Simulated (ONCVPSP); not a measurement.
**O: generating and testing an ONCV potential**

Aim: build the potential from the settings below, then test how well it stands in for the atom: other configurations, scattering, ghost states and the plane-wave cutoff that it needs.

Program: ONCVPSP 4.0.1.1 (patched build). Reference atom: PBE, scalar-relativistic, spherical and spin-unpolarised. All values are calculated.

## Step 1: Settings

Typed settings, in words:

```json
{
 "element": "oxygen (O, Z = 8)",
 "type": "optimised norm-conserving Vanderbilt (ONCV)",
 "frozen core": "[He]",
 "valence charge": "6",
 "reference configuration": "2s2 2p3.5 (charge +0.5)",
 "partial waves": "2s: rc 0.65 bohr, ncon 3, nbas 6, qcut 11.7 1/bohr, 3 projectors, debl 2.1 Ha; 2p: rc 1.45 bohr, ncon 3, nbas 6, qcut 11 1/bohr, 2 projectors, debl 3.4 Ha",
 "local potential": "polynomial inside 0.55 bohr (lpopt 5, dvloc0 6 Ha)",
 "core correction": "not asked for"
}
```

## Step 2: Generating the potential

Contents of O.dat:

```
# ATOM AND REFERENCE CONFIGURATION
# atsym  z   nc   nv     iexc    psfile
  O 8.00    1    2        4      upf
#
#   n    l    f
    1    0    2.00
    2    0    2.00
    2    1    3.50
#
# PSEUDOPOTENTIAL AND OPTIMIZATION
# lmax
    1
#
#   l,   rc,      ep,       ncon, nbas, qcut
    0    0.65    0.00    3    6   11.70
    1    1.45    0.00    3    6   11.00
#
# LOCAL POTENTIAL
# lloc, lpopt,  rc(5),   dvloc0
    4    5    0.55    6.00
#
# VANDERBILT-KLEINMAN-BYLANDER PROJECTORs
# l, nproj, debl
    0    3    2.10
    1    2    3.40
#
# MODEL CORE CHARGE
# icmod, fcfact, rcfact
    0    0.00    0.00
#
# LOG DERIVATIVE ANALYSIS
# epsh1, epsh2, depsh
   -3.00    5.00    0.02
#
# OUTPUT GRID
# rlmax, drl
    6.00    0.01
#
# TEST CONFIGURATIONS
# ncnf
    4
# nvcnf
#   n    l    f
    2
    2    0    2.00
    2    1    4.00
#
    2
    2    0    2.00
    2    1    3.00
#
    2
    2    0    2.00
    2    1    2.00
#
    2
    2    0    0.00
    2    1    6.00
#
```

Run with:

```console
oncvpsp.x < O.dat > O.out
```

The output, O.out (without the consistency checks and plot data):

```text
ONCVPSP  (Optimized Norm-Conservinng Vanderbilt PSeudopotential)
scalar-relativistic version 4.0.1.1, modified

#   n    l    f        energy (Ha)
    1    0    2.00    -1.9235576E+01
    2    0    2.00    -1.1536335E+00
    2    1    3.50    -5.9818768E-01

Reference configufation results
  iterations    20
  all-electron total energy (Ha)   -7.47708363D+01

Begin loop to  construct optimized pseudo wave functions
and semi-local pseudopoentials for all angular momenta

   Wellstate for l =  0  n =  3
     eigenvalue =   0.9464
     asymptotic potential =   1.4464
     half-point radius =  2.1539

   Wellstate for l =  0  n =  4
     eigenvalue =   3.0464
     asymptotic potential =   3.5464
     half-point radius =  2.4019

Calculating optimized projector #   1

 for l=   0

    Fraction of norm inside rc  0.154441
    Optimizing pswf for qcut=  11.69 a_B^-1,  ecut=  68.38 Ha
    Residual kinetic energy error=  7.09D-05 Ha

    Energy error per electron        Cutoff
         Ha          eV             Ha
         0.01000     0.27211       30.22
         0.00100     0.02721       43.10
         0.00010     0.00272       56.36
         0.00001     0.00027      268.32

Calculating optimized projector #   2

 for l=   0

    Fraction of norm inside rc  0.046065
    Optimizing pswf for qcut=  11.69 a_B^-1,  ecut=  68.38 Ha
    Residual kinetic energy error=  5.24D-04 Ha

    Energy error per electron        Cutoff
         Ha          eV             Ha
         0.01000     0.27211       23.87
         0.00100     0.02721       39.64
         0.00010     0.00272      236.58
         0.00001     0.00027      335.54

Calculating optimized projector #   3

 for l=   0

    Fraction of norm inside rc  0.035209
    Optimizing pswf for qcut=  11.69 a_B^-1,  ecut=  68.38 Ha
    Residual kinetic energy error=  1.05D-03 Ha

    Energy error per electron        Cutoff
         Ha          eV             Ha
         0.01000     0.27211       25.00
         0.00100     0.02721       70.06
         0.00010     0.00272      307.67
         0.00001     0.00027      599.97

   Wellstate for l =  1  n =  4
     eigenvalue =   2.8018
     asymptotic potential =   3.3018
     half-point radius =  2.7301

Calculating optimized projector #   1

 for l=   1

    Fraction of norm inside rc  0.729261
    Optimizing pswf for qcut=  11.01 a_B^-1,  ecut=  60.63 Ha
    Residual kinetic energy error=  3.38D-08 Ha

    Energy error per electron        Cutoff
         Ha          eV             Ha
         0.01000     0.27211       25.90
         0.00100     0.02721       33.98
         0.00010     0.00272       40.94
         0.00001     0.00027       46.12

Calculating optimized projector #   2

 for l=   1

    Fraction of norm inside rc  0.133821
    Optimizing pswf for qcut=  11.01 a_B^-1,  ecut=  60.63 Ha
    Residual kinetic energy error=  1.21D-07 Ha

    Energy error per electron        Cutoff
         Ha          eV             Ha
         0.01000     0.27211       28.95
         0.00100     0.02721       38.11
         0.00010     0.00272       45.70
         0.00001     0.00027       51.56

Construct Vanderbilt / Kleinmman-Bylander projectors

B matrix Hermiticity error, ll=   0
   1   2    1.0601E-04
   1   3   -2.0337E-04
   2   3    6.0530E-05

  Orthonormal projector coefficients -2.0226E+02  3.2838E+01  6.7912E+00

B matrix Hermiticity error, ll=   1
   1   2   -1.3712E-04

  Orthonormal projector coefficients -2.9216E+00 -9.3269E-01

Pseudoatom total energy  -15.472922

Diagnostic tests using Vanderbilt-Kleinman-Bylander pseudopotentials
  1 or more projectors used as specified by nproj input data

   l    rcore       rmatch      e in        delta e   norm test  slope test

   0   0.6518857   0.6716784  -1.1536335  -0.0000584   0.9999937   1.0000909
   0   0.6518857   0.6716784   0.9463665   0.0004829   1.0001350   1.0001350
   0   0.6518857   0.6716784   3.0463665   0.0012442   1.0002069   1.0002069

   1   1.4531180   1.4972378  -0.5981877  -0.0000059   1.0000293   1.0000365
   1   1.4531180   1.4972378   2.8018123   0.0000403   1.0000913   1.0000913

 Testing for bound ghosts
   n   l    E NL Schr. Eq   E Basis Diag.   E Cutoff

       0                      -17.377084    436.91  WARNING - GHOST(-)
   1   0       -1.153692       -0.903722    436.91

   2   1       -0.598194       -0.595724     73.03

 Testing for highly-localized positive-energy ghosts
       l    <radius>/rc     E Basis Diag.   E Cutoff

       0        0.287690      208.996356    436.91  WARNING - GHOST(+)

Test configuration 0

   n   l     f        eae           eps        diff
   1   0  2.0000  -19.23557616
   2   0  2.0000   -1.15363347   -1.15369189   -5.84D-05
   2   1  3.5000   -0.59818768   -0.59819358   -5.90D-06

    Total energies and differences
      AE_ref= -7.47708363D+01  AE_tst= -7.47708363D+01  dif=  0.00D+00
      PS_ref= -1.54729225D+01  PS_tst= -1.54729225D+01  dif= -3.02D-14
      PSP excitation error=  3.02D-14

Test configuration 1

   n   l     f        eae           eps        diff
   1   0  2.0000  -18.91476935
   2   0  2.0000   -0.88057190   -0.88033638    2.36D-04
   2   1  4.0000   -0.33186936   -0.33218334   -3.14D-04

    Total energies and differences
      AE_ref= -7.47708363D+01  AE_tst= -7.50018258D+01  dif= -2.31D-01
      PS_ref= -1.54729225D+01  PS_tst= -1.57040262D+01  dif= -2.31D-01
      PSP excitation error=  1.14D-04

Test configuration 2

   n   l     f        eae           eps        diff
   1   0  2.0000  -19.60819054
   2   0  2.0000   -1.45761465   -1.45767688   -6.22D-05
   2   1  3.0000   -0.89851879   -0.89740729    1.11D-03

    Total energies and differences
      AE_ref= -7.47708363D+01  AE_tst= -7.43980121D+01  dif=  3.73D-01
      PS_ref= -1.54729225D+01  PS_tst= -1.51003152D+01  dif=  3.73D-01
      PSP excitation error=  2.17D-04

Test configuration 3

   n   l     f        eae           eps        diff
   1   0  2.0000  -20.49678569
   2   0  2.0000   -2.14418580   -2.14216439    2.02D-03
   2   1  2.0000   -1.58911092   -1.58127774    7.83D-03

    Total energies and differences
      AE_ref= -7.47708363D+01  AE_tst= -7.31637494D+01  dif=  1.61D+00
      PS_ref= -1.54729225D+01  PS_tst= -1.38698486D+01  dif=  1.60D+00
      PSP excitation error=  4.01D-03

Test configuration 4

   n   l     f        eae           eps        diff
   1   0  2.0000  -18.96613814
   2   1  6.0000   -0.36181493   -0.36322837   -1.41D-03

    Total energies and differences
      AE_ref= -7.47708363D+01  AE_tst= -7.39016784D+01  dif=  8.69D-01
      PS_ref= -1.54729225D+01  PS_tst= -1.46061292D+01  dif=  8.67D-01
      PSP excitation error=  2.36D-03
```

Run time: 2.7 s. Hardware: 1 thread of AMD EPYC 7R43, shared host.

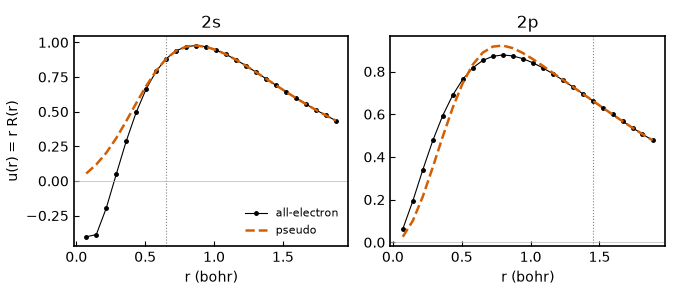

Bound waves of the atom and their pseudo partners (2s, 2p), with the matching radii dotted. The curves join 26 sampled radii.

## Step 3: Transferability, from the output's test configurations

Excitation and ionisation energies from 2s2 2p3.5, with the error of the potential.

```csv
valence configuration,charge,ΔE all-electron (eV),error AE − PS (meV)
2s2 2p4,0,-6.286,+3.1
2s2 2p3,+1,10.145,+5.9
2s2 2p2,+2,43.731,+109
2s0 2p6,0,23.651,+64
```

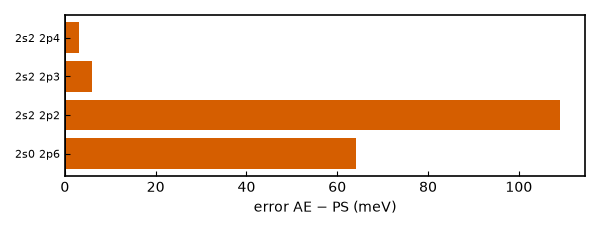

Error of the potential in each test configuration.

## Step 4: Does it scatter like the atom?

Taken from the files of the generation run. The phase is arctan(r·R′/R) of the radial function R, unwrapped, with energies in Ha. A pole is an energy at which the radial function vanishes at the test radius. The pseudo phase is shifted by a multiple of π to meet the all-electron one at the reference energy. Levels narrower than the energy grid can be missing from the poles. The last column is the largest difference on the grid between −0.5 and +0.5 Ha.

```tsv
channel	radius (bohr)	reference (Ha)	poles AE	poles PS	window around the reference with phases within 0.05 rad (Ha)	largest difference near zero (rad)
s	0.66	-1.15	none	none	the whole range	0.000
p	1.47	-0.60	0.23	0.23	the whole range	0.000
```

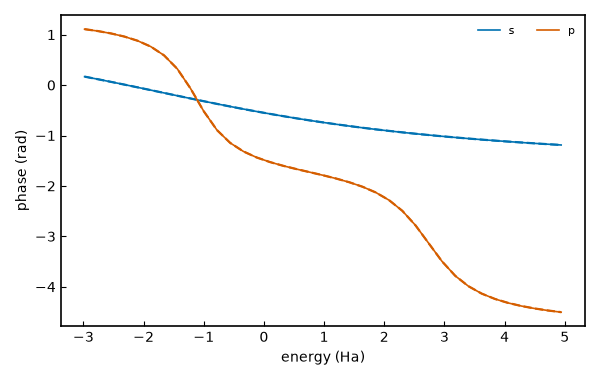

Phases by channel: all-electron solid, pseudo dashed.

## Step 5: Plane-wave cutoff and ghosts

From the same output: the cutoffs (Ha) at which the residual kinetic energy of the hardest occupied pseudo-wave falls to 1 and 0.1 mHa per electron are 43 Ha and 56 Ha.

The program's own ghost test: GHOST(-) flagged for s at -472.9 eV; GHOST(+) flagged for s at 5687.1 eV.

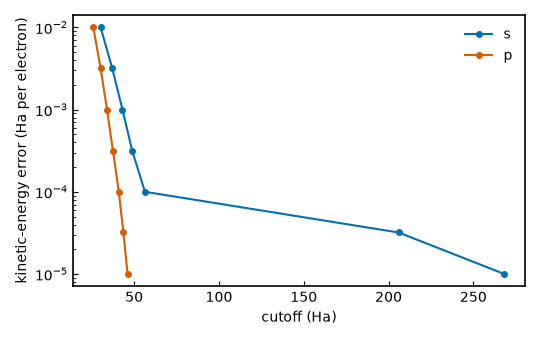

Convergence profile of the first projector's wave in each channel.

## Step 6: What came out

| quantity | value |
| --- | --- |
| cutoffs for 1 and 0.1 mHa per electron, occupied waves | 43 Ha and 56 Ha |
| bound ghosts | s at -472.85 eV |
| GHOST(+) flags | s at 5687 eV |
| largest test error (AE − PS) | +109 meV, for 2s2 2p2 |
| largest phase difference near zero energy, channels read | 0.000 rad |

It has a bound ghost (s), a state that the atom doesn't have, and that rules the file out. By total energies transferability is fair for so large an energy: the largest error is 109 meV on 43.7 eV, for 2s2 2p2. By its cutoff, 43 Ha for the looser tolerance, it is hard. At the looser tolerance the 2s wave is the slowest; 2p needs 34 Ha. Near zero energy the phases of the channels with partial waves agree within 0.001 rad. The program also flags highly localised states, GHOST(+) (s). All of this concerns the isolated atom, not yet a solid.
